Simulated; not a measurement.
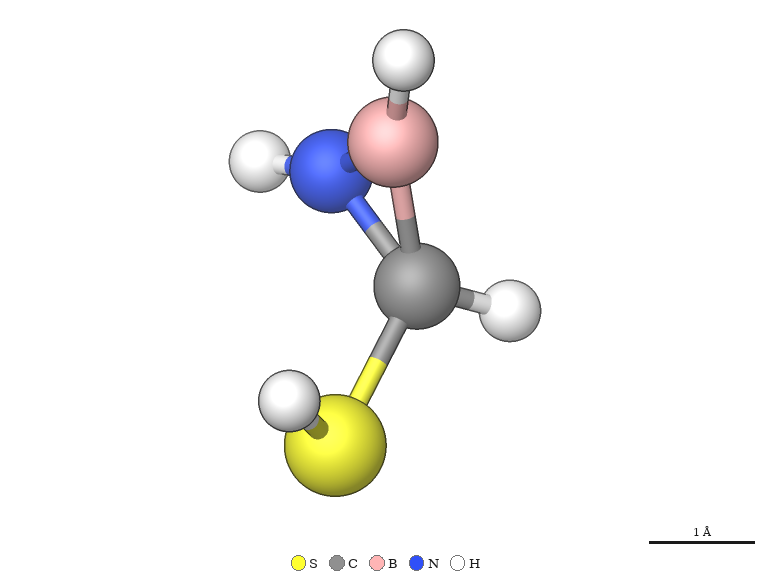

Rendered structure (ball-and-stick style).

Computed geometry: PBE0-D4/def2-TZVP optimisation. No frequency run is at hand to confirm it as a minimum.

Give the formula.

Answer. CH₄BNS, 8 atoms: 1 carbon, 4 hydrogen, 1 boron, 1 nitrogen and 1 sulfur.

How many sets of symmetry-equivalent atoms are there?

Answer. 8: 1 S, 1 C, 1 B, 1 N, 1 H, 1 H, 1 H, 1 H.

Give the symmetry (Schoenflies symbol).

Answer. C1.

Count the bonded pairs by element.

Answer. 1 C–S, 1 B–H, 1 C–B, 1 C–H, 1 N–H, 1 S–H, 1 B–N, 1 C–N. Sticks follow a distance rule.

The parts below concern this one geometry. Atoms keep their numbers from picture to picture.

Electronic properties

No frequency run is at hand to confirm it as a minimum. Level of theory: RKS PBE0-D4/def2-TZVPP.

Estimate the dispersion correction.

Answer. −12.2 kJ/mol.

Estimate the HOMO energy (Kohn–Sham orbital).

Answer. −6.75 eV.

What is the LUMO energy (Kohn–Sham orbital)?

Answer. −0.27 eV.

Dipole moment

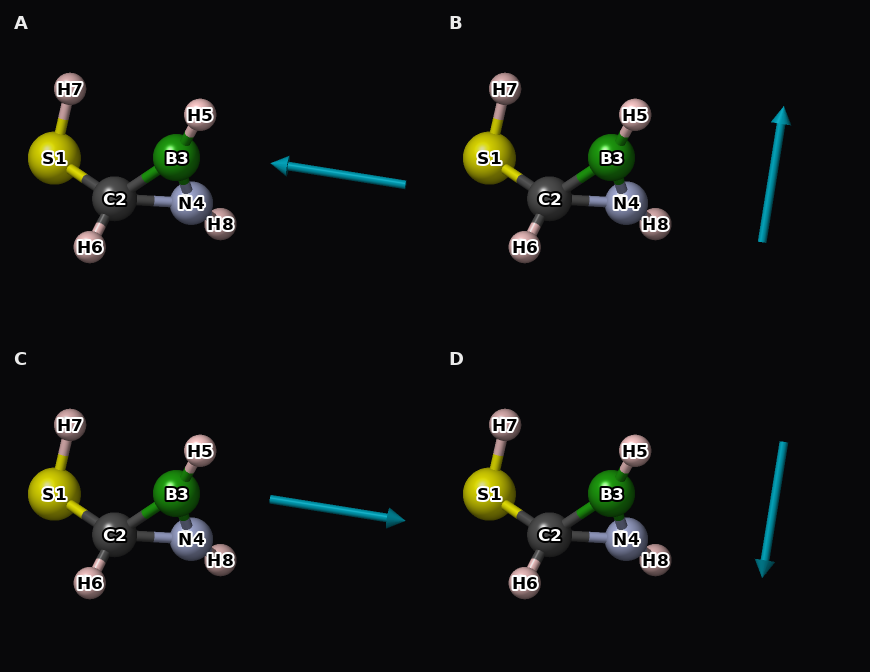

The same molecule four times, each with an arrow. No frequency run is at hand to confirm it as a minimum. Method: RKS PBE0-D4/def2-TZVP.

Which arrow points along the dipole moment, from the negative to the positive end?

Answer. C. The dipole moment is 1.75 D; it points from the side of S1, H7 to the side of H8 (the outermost atoms at the two ends).

Charges

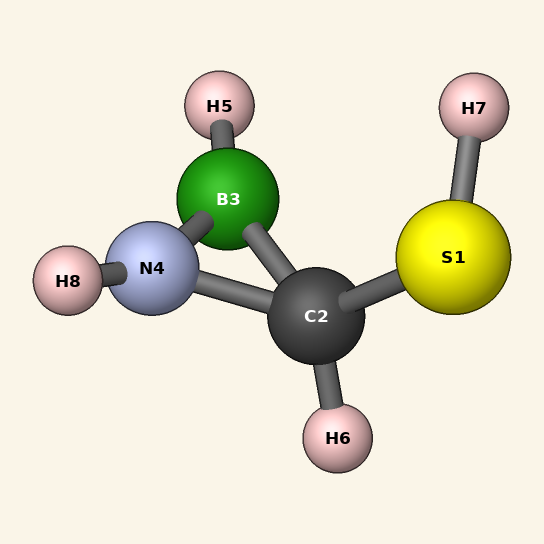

The questions are on Mulliken charges. No frequency run is at hand to confirm it as a minimum. Level of theory: RKS PBE0-D4/def2-TZVP.

List the Mulliken charges.

| atom | value (e) |
| --- | --- |
| S1 | −0.23 |
| C2 | −0.09 |
| B3 | −0.04 |
| N4 | −0.22 |
| H5 | 0.05 |
| H6 | 0.13 |
| H7 | 0.15 |
| H8 | 0.25 |

Mulliken values depend strongly on the basis set and can even reverse the polarity of a bond.

Wall-clock times with 8 atoms in the input: PBE0-D4/def2-TZVPP, 2.1 s; PBE0-D4/def2-TZVP, 25 s. They ran on 2 threads of Arm Neoverse V2. Launch command: `dft run in.yaml --threads 2 --pin off --events-out ev --progress --plain --max-ram 4352MiB`. Each time covers all that its run computed. The hosts were shared, so the times are rough. The program was a development build.
